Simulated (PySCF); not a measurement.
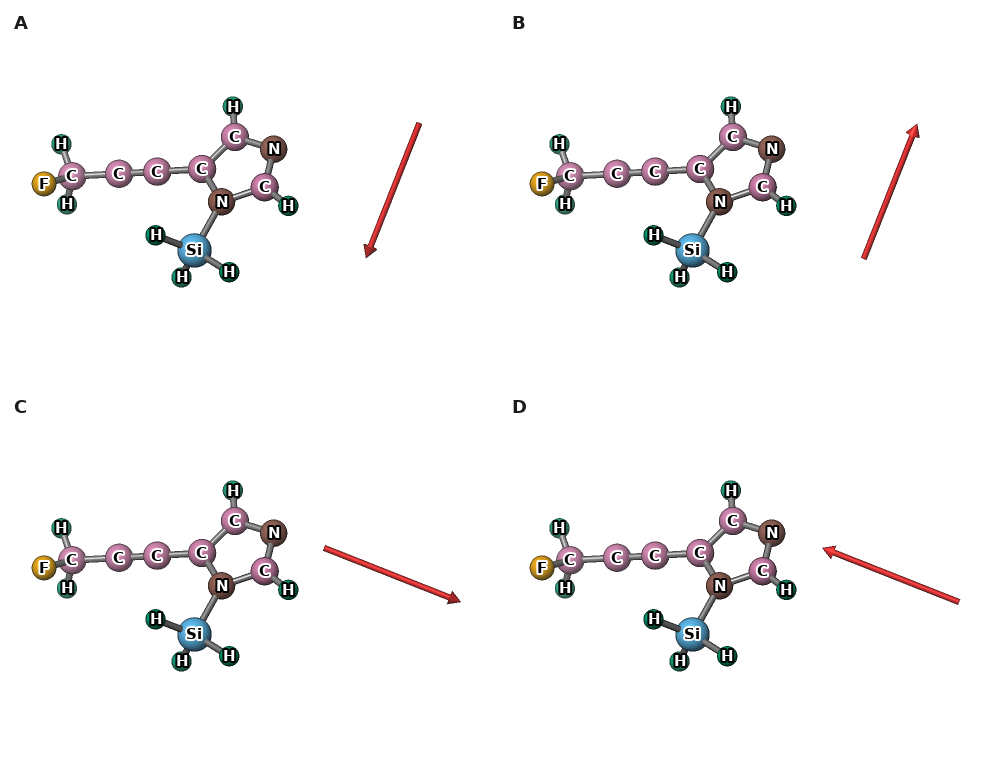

The same molecule four times, each with an arrow. The computed structure is the end point of a GFN2-xTB optimisation. No frequency run is at hand to confirm it as a minimum. Level of theory: PBE0/pcSseg-1, gas phase (PySCF 2.14.0).

> Which arrow points along the dipole moment, from the negative to the positive end?

A. The dipole moment is 2.51 D.

The geometry is semi-empirical. Around Si such bond lengths and angles can be off by a tenth of an ångström or more and by several degrees, and values that hang on the shape move with them.

Run time: the PBE0/pcSseg-1 NMR shielding run behind this (17 atoms in its input) took 72 s on one thread of Arm Neoverse N1, with a peak memory of 0.94 GiB. The host was shared with other jobs.
